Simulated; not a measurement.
Rn²⁺ (Z = 86, 84 electrons); electrons: [Xe] 4f14 5d10 6s2 6p4 (high spin). It is put inside a hard spherical wall of varying radius. The calculation used the in-house radial solver at this level: scalar-relativistic Kohn-Sham, LDA (Slater exchange, VWN5 correlation), spin-polarised, spherical densities, finite nucleus. Wanted, and plotted below: the pressure on the wall (left axis) and the energy above the free species (right axis).

The pressure grows from 0.0029 GPa at 8 bohr through 5.4 GPa at 5 bohr to 220000 GPa at 1.5 bohr, and the energy above the free species from 0.000910 eV through 0.747 eV to 1837 eV. The pressure is −dE/dV with V = 4πR³/3.

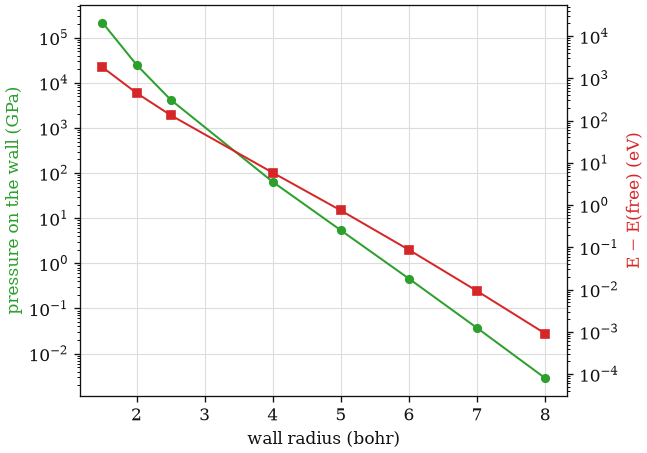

Time and hardware: 11 timed runs behind this took 0.25 to 0.3 s of wall time each (median 0.27 s), on one thread (processor not recorded).
